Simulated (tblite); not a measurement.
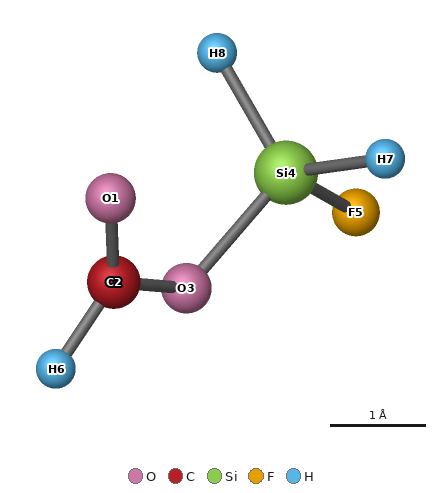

Figure 1. The structure as given in the input (ball-and-stick view, seen at a tilt; atoms are numbered from 1 in the order of the input). Bond lengths as drawn: C–H 1.10 Å, C–O 1.23 to 1.33 Å, F–Si 1.60 Å, H–Si 1.47 to 1.49 Å and O–Si 1.66 Å.

Geometry relaxation of CH3FO2Si (part 1 of 2)

- system: CH3FO2Si
- method: GFN2-xTB geometry optimisation, gas phase (tblite 0.8.0)

It belongs to a series of runs on one base structure; here: H on Si replaced by OCHO.

## Output
```
step      E/eV     max force
  0    -500.03538    2.935
  1    -500.07391    3.504
  2    -500.14239    0.514
  3    -500.15877    0.441
  4    -500.17512    0.378
  5    -500.18319    0.359
  6    -500.19676    0.318
  7    -500.20322    0.252
  8    -500.20565    0.138
  9    -500.20633    0.074
 10    -500.20689    0.077
 11    -500.20770    0.095
 12    -500.20841    0.100
 13    -500.20894    0.072
 14    -500.20939    0.060
 15    -500.20994    0.087
 16    -500.21045    0.081
 17    -500.21080    0.053
 18    -500.21103    0.045
 19    -500.21125    0.048
 20    -500.21153    0.067
 21    -500.21188    0.078
 22    -500.21226    0.070
 23    -500.21264    0.057
 24    -500.21293    0.040
 25    -500.21310    0.033
 26    -500.21320    0.030
 27    -500.21329    0.035
 28    -500.21344    0.052
 29    -500.21362    0.054
 30    -500.21374    0.033
 31    -500.21377    0.010
 32    -500.21377    0.004
```

## Trajectory as extended XYZ (Å, eV, eV/Å), 33 frames, from step=0 to step=32
```
8
Properties=species:S:1:pos:R:3:forces:R:3 step=0 energy=-500.03538
O     1.6273   -1.0624   -0.5581   -0.7030   2.6730   0.9870
C     1.5076    0.0777   -0.1249    0.0760  -1.7250  -0.4410
O     0.3901    0.7097    0.2382    0.3640  -0.7010  -0.4090
Si   -1.1059    0.0088    0.0935   -0.4470  -1.1600  -0.0570
F    -2.2020    1.0569    0.6153    0.5410  -0.0580  -0.1060
H     2.3659    0.7411    0.0571    0.0630  -0.0310  -0.0750
H    -1.1831   -1.1975    0.9645    0.0370   0.6830  -0.2580
H    -1.3909   -0.3248   -1.3102    0.0680   0.3190   0.3580
8
Properties=species:S:1:pos:R:3:forces:R:3 step=1 energy=-500.07391
O     1.6173   -1.0242   -0.5440   -0.1310  -2.4600  -0.9600
C     1.5087    0.0531   -0.1312   -0.0510   3.2290   1.3590
O     0.3953    0.6997    0.2324   -0.1930  -0.6310  -0.2950
Si   -1.1123   -0.0078    0.0927   -0.0350  -0.5330  -0.0250
F    -2.1943    1.0560    0.6137    0.5130  -0.0970  -0.1090
H     2.3668    0.7407    0.0561   -0.1060  -0.1010  -0.0710
H    -1.1826   -1.1877    0.9608   -0.0020   0.3630  -0.0580
H    -1.3899   -0.3203   -1.3051    0.0050   0.2310   0.1570
8
Properties=species:S:1:pos:R:3:forces:R:3 step=2 energy=-500.14239
O     1.6139   -1.0349   -0.5483   -0.2670   0.1590   0.0490
C     1.5086    0.0731   -0.1217    0.0530   0.1680   0.1550
O     0.3950    0.6922    0.2286   -0.3620  -0.3150  -0.1340
Si   -1.1141   -0.0161    0.0923   -0.0030  -0.3990  -0.0850
F    -2.1883    1.0551    0.6125    0.4990  -0.0780  -0.0950
H     2.3662    0.7397    0.0552    0.1040   0.0680  -0.0120
H    -1.1825   -1.1824    0.9595   -0.0090   0.1970   0.0600
H    -1.3897   -0.3173   -1.3026   -0.0150   0.1990   0.0610
8
Properties=species:S:1:pos:R:3:forces:R:3 step=3 energy=-500.15877
O     1.6076   -1.0313   -0.5473   -0.1590   0.2350   0.0870
C     1.5095    0.0786   -0.1174   -0.0650  -0.1310   0.0020
O     0.3896    0.6842    0.2249   -0.3030  -0.1160  -0.0390
Si   -1.1153   -0.0263    0.0907    0.0460  -0.2170  -0.1220
F    -2.1779    1.0535    0.6105    0.4340  -0.0370  -0.0680
H     2.3678    0.7406    0.0547    0.1190   0.1200   0.0220
H    -1.1826   -1.1769    0.9598   -0.0250   0.0010   0.1830
H    -1.3897   -0.3129   -1.3004   -0.0470   0.1450  -0.0660
8
Properties=species:S:1:pos:R:3:forces:R:3 step=4 energy=-500.17512
O     1.5973   -1.0246   -0.5451    0.0100   0.1370   0.0640
C     1.5079    0.0847   -0.1113   -0.1510  -0.2080  -0.0980
O     0.3770    0.6725    0.2198   -0.0470   0.1510   0.0720
Si   -1.1154   -0.0430    0.0857    0.0650  -0.0670  -0.1230
F    -2.1554    1.0510    0.6067    0.2800   0.0640  -0.0100
H     2.3723    0.7445    0.0548   -0.0180   0.0920   0.0490
H    -1.1834   -1.1713    0.9651   -0.0450  -0.2240   0.3010
H    -1.3911   -0.3044   -1.3002   -0.0930   0.0550  -0.2560
8
Properties=species:S:1:pos:R:3:forces:R:3 step=5 energy=-500.18319
O     1.5924   -1.0211   -0.5438    0.0650   0.0320   0.0280
C     1.5048    0.0869   -0.1089   -0.1150  -0.1080  -0.0900
O     0.3703    0.6691    0.2183    0.0830   0.2210   0.0970
Si   -1.1145   -0.0528    0.0813    0.0470  -0.0760  -0.0750
F    -2.1397    1.0509    0.6046    0.1940   0.1100   0.0170
H     2.3737    0.7476    0.0555   -0.1280   0.0390   0.0480
H    -1.1845   -1.1720    0.9726   -0.0460  -0.2330   0.2690
H    -1.3934   -0.2992   -1.3043   -0.1010   0.0150  -0.2940
8
Properties=species:S:1:pos:R:3:forces:R:3 step=6 energy=-500.19676
O     1.5847   -1.0152   -0.5412    0.1120  -0.1300  -0.0310
C     1.4974    0.0909   -0.1058   -0.0170   0.0950  -0.0430
O     0.3601    0.6675    0.2177    0.2160   0.2150   0.0910
Si   -1.1120   -0.0737    0.0721    0.0040  -0.0830   0.0220
F    -2.1060    1.0535    0.6013    0.0700   0.1290   0.0380
H     2.3723    0.7538    0.0579   -0.2700  -0.0420   0.0380
H    -1.1876   -1.1779    0.9920   -0.0340  -0.1440   0.1140
H    -1.3999   -0.2893   -1.3186   -0.0800  -0.0400  -0.2280
8
Properties=species:S:1:pos:R:3:forces:R:3 step=7 energy=-500.20322
O     1.5825   -1.0132   -0.5398    0.0880  -0.1340  -0.0370
C     1.4930    0.0933   -0.1054    0.0260   0.1280  -0.0150
O     0.3576    0.6706    0.2191    0.1570   0.0960   0.0460
Si   -1.1103   -0.0866    0.0672    0.0010  -0.0300   0.0490
F    -2.0856    1.0572    0.6000    0.0340   0.0850   0.0270
H     2.3668    0.7567    0.0600   -0.2470  -0.0420   0.0290
H    -1.1900   -1.1840    1.0051   -0.0190  -0.0470  -0.0120
H    -1.4050   -0.2845   -1.3308   -0.0410  -0.0550  -0.0860
8
Properties=species:S:1:pos:R:3:forces:R:3 step=8 energy=-500.20565
O     1.5838   -1.0139   -0.5396    0.0440  -0.0550  -0.0150
C     1.4920    0.0940   -0.1067    0.0130   0.0470  -0.0100
O     0.3597    0.6741    0.2208    0.0420  -0.0140   0.0040
Si   -1.1095   -0.0901    0.0665    0.0170   0.0090   0.0280
F    -2.0790    1.0600    0.6003    0.0410   0.0470   0.0130
H     2.3607    0.7570    0.0613   -0.1360   0.0050   0.0240
H    -1.1911   -1.1875    1.0092   -0.0090   0.0070  -0.0650
H    -1.4075   -0.2843   -1.3365   -0.0110  -0.0460   0.0220
8
Properties=species:S:1:pos:R:3:forces:R:3 step=9 energy=-500.20633
O     1.5855   -1.0148   -0.5398    0.0220  -0.0060  -0.0020
C     1.4921    0.0939   -0.1078   -0.0060  -0.0170  -0.0110
O     0.3614    0.6752    0.2215   -0.0190  -0.0470  -0.0110
Si   -1.1090   -0.0893    0.0673    0.0170   0.0190   0.0050
F    -2.0786    1.0615    0.6008    0.0530   0.0340   0.0080
H     2.3569    0.7570    0.0620   -0.0590   0.0390   0.0230
H    -1.1914   -1.1883    1.0083   -0.0070   0.0140  -0.0650
H    -1.4080   -0.2857   -1.3369   -0.0020  -0.0360   0.0530
8
Properties=species:S:1:pos:R:3:forces:R:3 step=10 energy=-500.20689
O     1.5871   -1.0157   -0.5400    0.0110   0.0240   0.0040
C     1.4921    0.0935   -0.1087   -0.0150  -0.0570  -0.0080
O     0.3624    0.6750    0.2218   -0.0510  -0.0550  -0.0170
Si   -1.1083   -0.0884    0.0678    0.0030   0.0240  -0.0120
F    -2.0772    1.0633    0.6013    0.0570   0.0280   0.0050
H     2.3531    0.7578    0.0630    0.0010   0.0590   0.0190
H    -1.1917   -1.1886    1.0063   -0.0070   0.0060  -0.0510
H    -1.4084   -0.2874   -1.3362    0.0000  -0.0300   0.0600
8
Properties=species:S:1:pos:R:3:forces:R:3 step=11 energy=-500.20770
O     1.5896   -1.0167   -0.5403    0.0050   0.0480   0.0060
C     1.4915    0.0926   -0.1099   -0.0140  -0.0790   0.0030
O     0.3624    0.6733    0.2217   -0.0670  -0.0500  -0.0210
Si   -1.1074   -0.0877    0.0682   -0.0270   0.0230  -0.0240
F    -2.0723    1.0668    0.6021    0.0480   0.0290   0.0070
H     2.3471    0.7605    0.0649    0.0650   0.0680   0.0100
H    -1.1926   -1.1891    1.0029   -0.0090  -0.0140  -0.0260
H    -1.4093   -0.2903   -1.3343   -0.0020  -0.0250   0.0450
8
Properties=species:S:1:pos:R:3:forces:R:3 step=12 energy=-500.20841
O     1.5918   -1.0172   -0.5406    0.0110   0.0450   0.0020
C     1.4907    0.0915   -0.1104    0.0030  -0.0550   0.0170
O     0.3611    0.6705    0.2211   -0.0470  -0.0320  -0.0200
Si   -1.1070   -0.0878    0.0679   -0.0550   0.0140  -0.0190
F    -2.0651    1.0710    0.6029    0.0240   0.0380   0.0120
H     2.3418    0.7644    0.0671    0.0880   0.0480  -0.0010
H    -1.1937   -1.1898    0.9996   -0.0130  -0.0350  -0.0020
H    -1.4105   -0.2932   -1.3322   -0.0100  -0.0240   0.0110
8
Properties=species:S:1:pos:R:3:forces:R:3 step=13 energy=-500.20894
O     1.5934   -1.0171   -0.5409    0.0250   0.0260  -0.0040
C     1.4901    0.0908   -0.1101    0.0210  -0.0030   0.0260
O     0.3592    0.6676    0.2202   -0.0120  -0.0130  -0.0150
Si   -1.1077   -0.0884    0.0672   -0.0630   0.0010  -0.0020
F    -2.0583    1.0750    0.6037   -0.0020   0.0470   0.0180
H     2.3391    0.7682    0.0687    0.0700   0.0130  -0.0100
H    -1.1949   -1.1909    0.9974   -0.0180  -0.0440   0.0090
H    -1.4118   -0.2956   -1.3308   -0.0210  -0.0260  -0.0220
8
Properties=species:S:1:pos:R:3:forces:R:3 step=14 energy=-500.20939
O     1.5953   -1.0165   -0.5413    0.0410   0.0040  -0.0060
C     1.4901    0.0903   -0.1093    0.0320   0.0450   0.0240
O     0.3574    0.6649    0.2192    0.0170  -0.0010  -0.0080
Si   -1.1096   -0.0890    0.0667   -0.0530  -0.0080   0.0160
F    -2.0528    1.0791    0.6047   -0.0200   0.0470   0.0190
H     2.3382    0.7714    0.0698    0.0360  -0.0210  -0.0130
H    -1.1962   -1.1927    0.9958   -0.0240  -0.0400   0.0100
H    -1.4134   -0.2981   -1.3301   -0.0300  -0.0260  -0.0410
8
Properties=species:S:1:pos:R:3:forces:R:3 step=15 energy=-500.20994
O     1.5985   -1.0156   -0.5417    0.0560  -0.0120  -0.0040
C     1.4908    0.0901   -0.1081    0.0330   0.0800   0.0100
O     0.3556    0.6617    0.2178    0.0360   0.0060   0.0010
Si   -1.1128   -0.0893    0.0665   -0.0260  -0.0150   0.0270
F    -2.0474    1.0849    0.6062   -0.0290   0.0340   0.0150
H     2.3383    0.7747    0.0708   -0.0020  -0.0510  -0.0120
H    -1.1982   -1.1955    0.9938   -0.0300  -0.0240   0.0050
H    -1.4157   -0.3016   -1.3299   -0.0380  -0.0190  -0.0430
8
Properties=species:S:1:pos:R:3:forces:R:3 step=16 energy=-500.21045
O     1.6031   -1.0145   -0.5422    0.0600  -0.0120   0.0030
C     1.4922    0.0904   -0.1071    0.0220   0.0770  -0.0100
O     0.3546    0.6589    0.2165    0.0320   0.0040   0.0070
Si   -1.1166   -0.0889    0.0670    0.0050  -0.0150   0.0230
F    -2.0438    1.0912    0.6082   -0.0220   0.0070   0.0040
H     2.3389    0.7771    0.0715   -0.0220  -0.0560  -0.0060
H    -1.2008   -1.1989    0.9915   -0.0360   0.0000   0.0000
H    -1.4185   -0.3059   -1.3300   -0.0400  -0.0060  -0.0210
8
Properties=species:S:1:pos:R:3:forces:R:3 step=17 energy=-500.21080
O     1.6076   -1.0136   -0.5423    0.0520   0.0000   0.0080
C     1.4936    0.0911   -0.1069    0.0070   0.0390  -0.0230
O     0.3546    0.6572    0.2159    0.0130  -0.0020   0.0070
Si   -1.1192   -0.0881    0.0678    0.0240  -0.0100   0.0070
F    -2.0426    1.0956    0.6098   -0.0060  -0.0180  -0.0070
H     2.3393    0.7777    0.0718   -0.0150  -0.0340   0.0020
H    -1.2032   -1.2013    0.9896   -0.0380   0.0180  -0.0020
H    -1.4211   -0.3093   -1.3301   -0.0370   0.0080   0.0080
8
Properties=species:S:1:pos:R:3:forces:R:3 step=18 energy=-500.21103
O     1.6113   -1.0130   -0.5422    0.0360   0.0100   0.0080
C     1.4946    0.0919   -0.1074   -0.0010  -0.0030  -0.0240
O     0.3549    0.6563    0.2157   -0.0030  -0.0070   0.0020
Si   -1.1203   -0.0875    0.0684    0.0260  -0.0050  -0.0080
F    -2.0425    1.0976    0.6105    0.0060  -0.0330  -0.0130
H     2.3395    0.7774    0.0720    0.0040  -0.0030   0.0070
H    -1.2053   -1.2023    0.9884   -0.0360   0.0240   0.0000
H    -1.4232   -0.3111   -1.3300   -0.0320   0.0170   0.0270
8
Properties=species:S:1:pos:R:3:forces:R:3 step=19 energy=-500.21125
O     1.6152   -1.0123   -0.5420    0.0180   0.0150   0.0030
C     1.4954    0.0928   -0.1083   -0.0010  -0.0390  -0.0150
O     0.3552    0.6554    0.2156   -0.0110  -0.0110  -0.0060
Si   -1.1206   -0.0874    0.0687    0.0200   0.0010  -0.0180
F    -2.0420    1.0987    0.6109    0.0120  -0.0380  -0.0150
H     2.3397    0.7771    0.0724    0.0210   0.0290   0.0100
H    -1.2079   -1.2027    0.9875   -0.0330   0.0220   0.0060
H    -1.4258   -0.3122   -1.3294   -0.0270   0.0210   0.0340
```

The GFN2-xTB geometry optimisation behind this (8 atoms in its input) took 0.12 s on one thread of Arm Neoverse V1, with a peak memory of 0.18 GiB. The host was shared with other jobs.
